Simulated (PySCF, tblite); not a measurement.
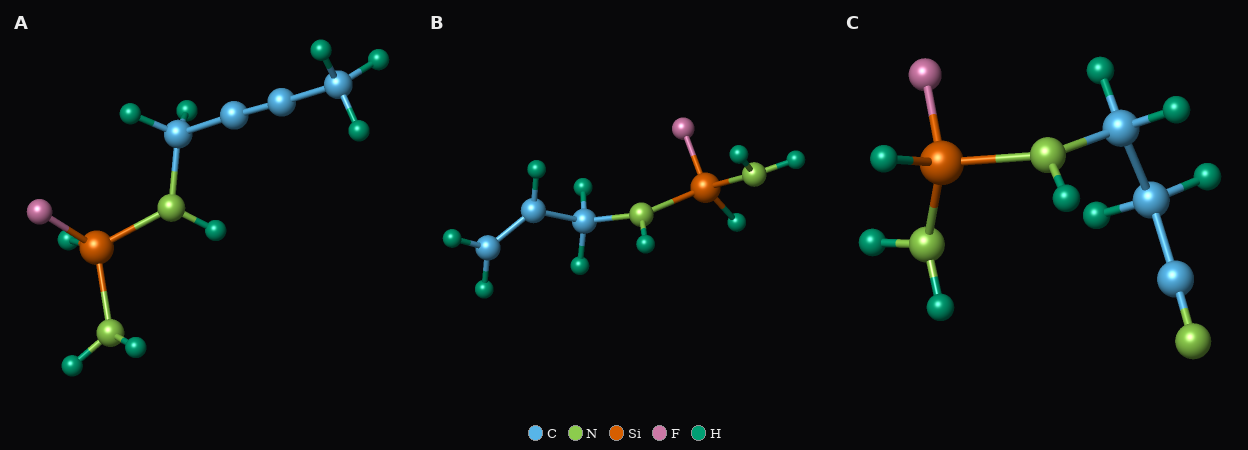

Figure made from geometries relaxed with GFN2-xTB in tblite and tblite.

```xyz
16
charge 0, multiplicity 1
N    -2.0984    1.8911   -1.2376
C    -1.8803    0.8495   -0.8175
C    -1.5691   -0.4348   -0.2552
C    -1.0261   -0.2781    1.1840
N     0.1482    0.5508    1.2644
Si    1.7034    0.0348    0.7548
N     1.8261   -0.2294   -0.9445
F     1.8839   -1.4529    1.3420
H    -0.8005   -0.9062   -0.8728
H    -2.4671   -1.0569   -0.2543
H    -0.7609   -1.2686    1.5579
H    -1.8077    0.1420    1.8253
H    -0.0719    1.5278    1.1512
H     2.6759    0.8801    1.4223
H     1.6394    0.5364   -1.5715
H     2.5975   -0.7767   -1.2926
```

### Which panel shows the molecule in this file?

C. The file holds C3H8FN3Si, `N#CCCN[Si@H](N)F`.
